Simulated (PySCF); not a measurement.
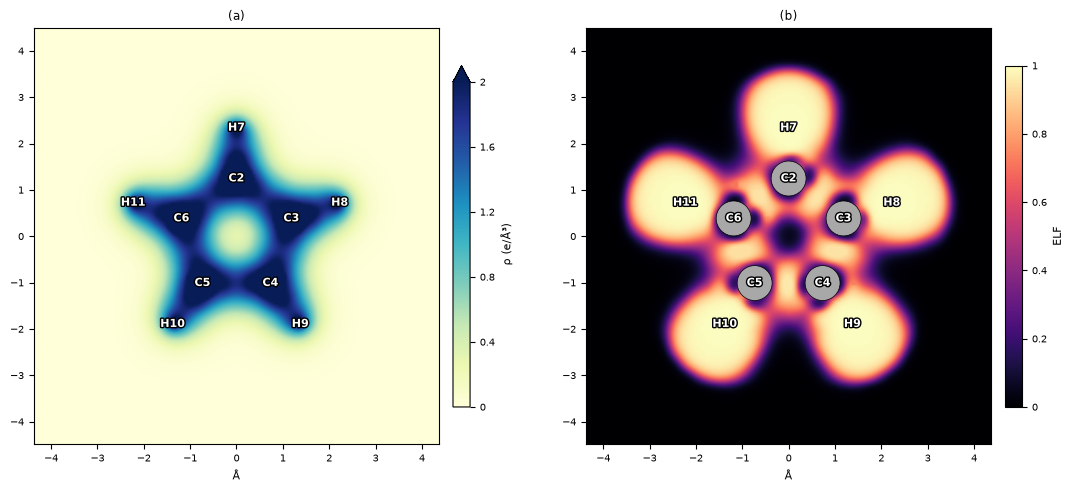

*C5H5Tl (charge +2). (a) electron density; (b) electron localisation function on the plane of atoms C2, C3 and C4. Grey discs cover the atomic cores in the ELF map.*

Core potentials replace the inner electrons of Tl.

All numbers below come from PySCF 2.14.0, RKS PBE0, Tl def2-SVP with ECP60, C def2-SVP, H def2-SVP; non-relativistic Hamiltonian with scalar-relativistic core potentials where named; density fitting.

```xyz
11

Tl    0.0000    0.0000   -0.5301
C     1.2467    0.0000    1.5229
C     0.3853    1.1857    1.5229
C    -1.0086    0.7328    1.5229
C    -1.0086   -0.7328    1.5229
C     0.3853   -1.1857    1.5229
H     2.3399    0.0000    1.5926
H     0.7231    2.2254    1.5926
H    -1.8930    1.3754    1.5926
H    -1.8930   -1.3754    1.5926
H     0.7231   -2.2254    1.5926
```

What does the map show?

Answer. Atoms in the plane: C and H.
C–C (1.47 Å): ρ at the midpoint is about 1.8 e/Å³; the ELF peaks at about 0.95 between the atoms, as expected for a shared electron pair.
C–H (1.10 Å): ρ is about 2 e/Å³ halfway; the ELF climbs to about 1 towards the hydrogen, as it does in any bond to H (an ordinary covalent bond to hydrogen).

The PySCF run behind this (11 atoms in its input) took 27 s of wall time on 2 threads of Arm Neoverse V1. The host was shared with other jobs.
